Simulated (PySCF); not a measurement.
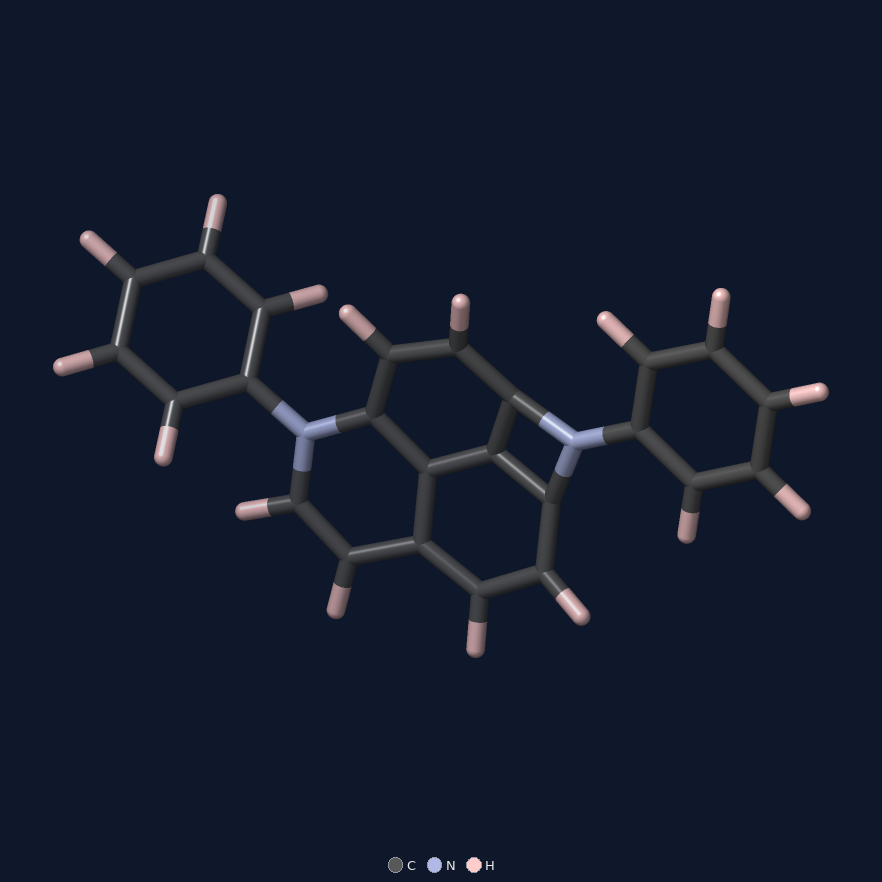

Computed geometry: GFN2-xTB optimisation. No frequency run is at hand to confirm it as a minimum. Method: ωB97X-D/6-31G* in tetrahydrofuran (IEF-PCM) (PySCF 2.14.0). Excitations: vertical, Tamm–Dancoff approximation.

Predict the main results.

The species is C24H16N2 (`c1ccc(-n2ccc3ccc4c5c3c2ccc5n4-c2ccccc2)cc1`).
- dipole moment: 4.23 D
- HOMO energy (Kohn–Sham orbital): −6.44 eV
- LUMO energy (Kohn–Sham orbital): 0.76 eV
- HOMO–LUMO gap: 7.20 eV
- lowest vertical singlet excitation: 3.68 eV
- its oscillator strength: 0.273
- brightest of the 8 lowest singlets: 4.71 eV
- its oscillator strength: 0.70

The PySCF run behind this (42 atoms in its input) took 74 s on 2 threads of Arm Neoverse N1, with a peak memory of 1.5 GiB. The host was shared with other jobs, which can slow a run.
